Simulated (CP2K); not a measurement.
# CHBCl2N (SMILES [N]=CB(Cl)Cl) at AM1

What is the energy change on altering one bond length of CHBCl2N at AM1? 

The calculation is run with CP2K 2026.2.

### 1 The molecule

The species is CHBCl2N (6 atoms), meant as a doublet with charge 0. As SMILES, `[N]=CB(Cl)Cl`. The shape is that of a GFN2-xTB optimisation. This is one conformer, not always the lowest.

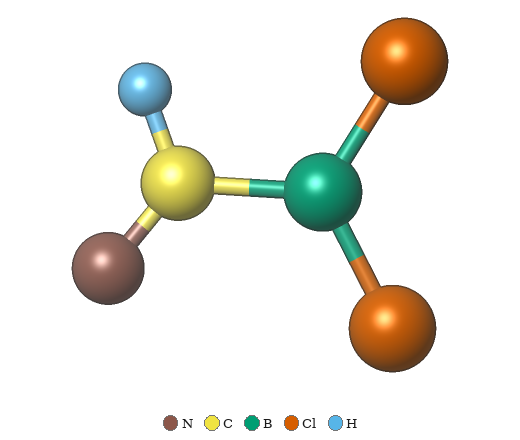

Viewed from a chosen angle; nitrogen brown, carbon yellow, boron teal, chlorine orange, hydrogen blue.

### 2 The energy at AM1

qs.inp reads:

```
&GLOBAL
  PROJECT_NAME qs
  RUN_TYPE ENERGY
  PRINT_LEVEL MEDIUM
&END

&FORCE_EVAL
  METHOD QUICKSTEP
  &DFT
    CHARGE 0
    MULTIPLICITY 2
    UKS T
    &QS
      METHOD AM1
      EPS_DEFAULT 1.0E-10
      &SE
        &COULOMB
          CUTOFF [angstrom] 50
          RC_RANGE [angstrom] 0
        &END
        &EXCHANGE
          CUTOFF [angstrom] 50
          RC_RANGE [angstrom] 0
        &END
      &END
    &END
    &POISSON
      PERIODIC NONE
      POISSON_SOLVER ANALYTIC
    &END
    &SCF
      SCF_GUESS ATOMIC
      EPS_SCF 1.0E-07
      MAX_SCF 80
      &DIAGONALIZATION
        ALGORITHM STANDARD
      &END
      &MIXING
        METHOD DIRECT_P_MIXING
        ALPHA 0.4
      &END
    &END
    &PRINT
      &MOMENTS
        PERIODIC F
        REFERENCE COM
        MAX_MOMENT 1
      &END
      &MO ON
        ENERGIES T
        OCCUPATION_NUMBERS T
        NDIGITS 6
        &EACH
          QS_SCF 0
        &END
        ADD_LAST NUMERIC
      &END
      &HIRSHFELD OFF
      &END
    &END
  &END
  &SUBSYS
    &CELL
      ABC [angstrom] 11.3 12.9 13.2
      PERIODIC NONE
    &END
    &COORD
      N     -0.555530    -1.024250     1.493430
      C     -0.194990    -0.037930     0.870280
      B      0.149890     0.011990    -0.699060
      Cl    -0.029530    -1.371740    -1.665500
      Cl     0.701870     1.486220    -1.369830
      H     -0.071720     0.935720     1.370680
    &END
    &TOPOLOGY
      &CENTER_COORDINATES
      &END
    &END
  &END
&END
```

The run is started by

```sh
$ OMP_NUM_THREADS=1 cp2k.psmp -i qs.inp -o qs.out
```

Standard output:

```text
CP2K| version string:                                       CP2K version 2026.2
[...]
 GLOBAL| Method name                                                        CP2K
[...]
 GLOBAL| Run type                                                         ENERGY
[...]
                             - Atoms:                                          6
[...]
                             - Spherical basis functions:                     21
[...]
 Number of electrons:                                                         14
[...]
     1 P_Mix/Diag. 0.40E+00    0.0     0.39249541       -37.7575876170 -3.78E+01
[...]
    29 DIIS/Diag.  0.63E-07    0.0     0.00000006       -42.8522865798 -1.21E-13
  *** SCF run converged in    29 steps ***
  Core-core repulsion energy [eV]:                           1563.11076588985429
  Core Hamiltonian energy [eV]:                             -1880.06051376963205
  Two-electron integral energy [eV]:                        -1698.24054274595710
  Electronic energy [eV]:                                   -2729.18078514261060
  Total energy [eV]:                                        -1166.07001925275631
  Atomic reference energy [eV]:                              1165.70284100087861
  Heat of formation [kcal/mol]:                                -8.46733231112706
[...]
 SE_DIPOLE| Moment [Debye]         -0.37869133      -1.50825425       0.16394539
 SE_DIPOLE| Derivative [a.u.]       0.00000000       0.00000000       0.00000000
 ENERGY| Total FORCE_EVAL ( QS ) energy [hartree]            -42.852286579750853
[...]
```

Run time: 1.3 s. Hardware: 1 thread of Intel Xeon Platinum 8488C (Sapphire Rapids), shared host; peak memory 0.18 GiB.

### 3 The distorted shape at the same level

job.inp reads:

```
&GLOBAL
    PROJECT job
    RUN_TYPE ENERGY
    PRINT_LEVEL MEDIUM
&END GLOBAL

&FORCE_EVAL
    METHOD Quickstep
    &DFT
        MULTIPLICITY 2
        SPIN_POLARIZED T
        &QS
            METHOD AM1
            EPS_DEFAULT 1.0E-10
            &SE
                &COULOMB
                    CUTOFF [angstrom] 50
                    RC_RANGE [angstrom] 0
                &END COULOMB
                &EXCHANGE
                    CUTOFF [angstrom] 50
                    RC_RANGE [angstrom] 0
                &END EXCHANGE
            &END SE
        &END QS
        &POISSON
            PERIODIC NONE
            POISSON_SOLVER ANALYTIC
        &END POISSON
        &SCF
            SCF_GUESS ATOMIC
            EPS_SCF 1.0E-07
            MAX_SCF 80
            &DIAGONALIZATION
                ALGORITHM STANDARD
            &END DIAGONALIZATION
            &MIXING
                METHOD DIRECT_P_MIXING
                ALPHA 0.4
            &END MIXING
        &END SCF
        &PRINT
            &MOMENTS
                PERIODIC F
                REFERENCE COM
                MAX_MOMENT 1
            &END MOMENTS
            &MO ON
                ENERGIES T
                OCCUPATION_NUMBERS T
                NDIGITS 6
                &EACH
                    QS_SCF 0
                &END EACH
                ADD_LAST NUMERIC
            &END MO
            &HIRSHFELD OFF
            &END HIRSHFELD
        &END PRINT
    &END DFT
    &SUBSYS
        &CELL
            ABC 11.3 12.9 13.2
            PERIODIC NONE
        &END CELL
        &COORD
            N     -0.567858    -1.121621     1.443387
            C     -0.207318    -0.135301     0.820237
            B      0.137562    -0.085381    -0.749103
            Cl    -0.041858    -1.469111    -1.715543
            Cl     0.689542     1.388849    -1.419873
            H     -0.071720     0.935720     1.370680
        &END COORD
        &TOPOLOGY
            &CENTER_COORDINATES
            &END CENTER_COORDINATES
        &END TOPOLOGY
    &END SUBSYS
&END FORCE_EVAL
```

The run is started by

```sh
$ OMP_NUM_THREADS=1 cp2k.psmp job.inp > job.out
```

Standard output:

```text
CP2K| version string:                                       CP2K version 2026.2
[...]
 GLOBAL| Method name                                                        CP2K
[...]
 GLOBAL| Run type                                                         ENERGY
[...]
                             - Atoms:                                          6
[...]
                             - Spherical basis functions:                     21
[...]
 Number of electrons:                                                         14
[...]
     1 P_Mix/Diag. 0.40E+00    0.0     0.39252939       -37.7991884044 -3.78E+01
[...]
    28 DIIS/Diag.  0.51E-07    0.0     0.00000009       -42.8476338234 -3.84E-13
  *** SCF run converged in    28 steps ***
  Core-core repulsion energy [eV]:                           1557.83794057773821
  Core Hamiltonian energy [eV]:                             -1879.54830655478213
  Two-electron integral energy [eV]:                        -1688.46609067542727
  Electronic energy [eV]:                                   -2723.78135189249542
  Total energy [eV]:                                        -1165.94341131475767
  Atomic reference energy [eV]:                              1165.70284100087861
  Heat of formation [kcal/mol]:                                -5.54768366968610
[...]
 SE_DIPOLE| Moment [Debye]         -0.39381468      -1.59998575       0.13570594
 SE_DIPOLE| Derivative [a.u.]       0.00000000       0.00000000       0.00000000
 ENERGY| Total FORCE_EVAL ( QS ) energy [hartree]            -42.847633823438784
[...]
```

Wall time 1.2 s (1 thread of Intel Xeon Platinum 8488C (Sapphire Rapids), shared host); peak memory 0.19 GiB.

### 4 Outcome

Level: AM1.

| quantity | value |
| --- | --- |
| first shape: total energy | -42.85229 Eh |
| first shape: dipole moment | 1.56 D |
| first shape: HOMO energy (highest over α and β) | -10.44 eV |
| first shape: heat of formation | -8.5 kcal/mol |
| distorted shape: total energy | -42.84763 Eh |
| distorted shape: dipole moment | 1.65 D |
| distorted shape: HOMO energy (highest over α and β) | -10.35 eV |
| distorted shape: heat of formation | -5.5 kcal/mol |
| energy change with the C2–H6 bond stretched from 1.102 to 1.212 Å | 0.127 eV |

In words: With the C2–H6 bond stretched from 1.102 to 1.212 Å the energy rises by 0.13 eV (2.9 kcal/mol). The first shape isn't relaxed at this level, so the change isn't measured from a minimum. Mulliken charges (first shape) run from -0.26 on C2 to +0.25 on B3.
